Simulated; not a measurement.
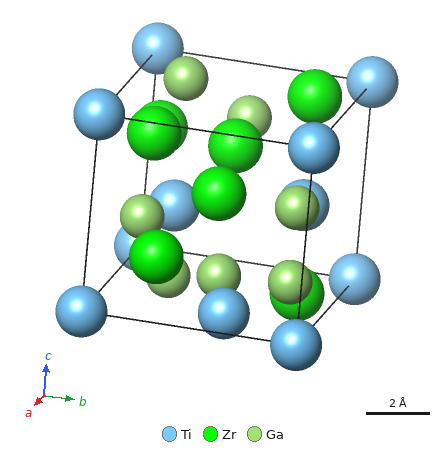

Structure drawing (spheres-only), viewed slightly off an axis. The frame is the simulation cell; atoms at its boundary are shown with their periodic copies. Cell: a = 7.910 Å, b = 7.069 Å, c = 6.359 Å, α = 94.71°, β = 112.25°, γ = 90.95°.

The solid is Zr3Ti2Ga3. Its symmetry is the lowest possible, P1. The atoms show no order inside the cell. Cell content 6 Zr, 4 Ti, 6 Ga; Z = 2.

Note that this is a made-up disordered cell, and that it hasn't been relaxed. It was run through an electronic-structure code as a DFT input.

At this level of theory the cell isn't at rest (force components up to 2.4 eV/Å), so its distances can differ from those at equilibrium, the more so the softer the solid.

Timing: the run behind this (16 atoms in its input) took 7.1 min of wall time on 2 threads (processor not recorded). The program was a development build.
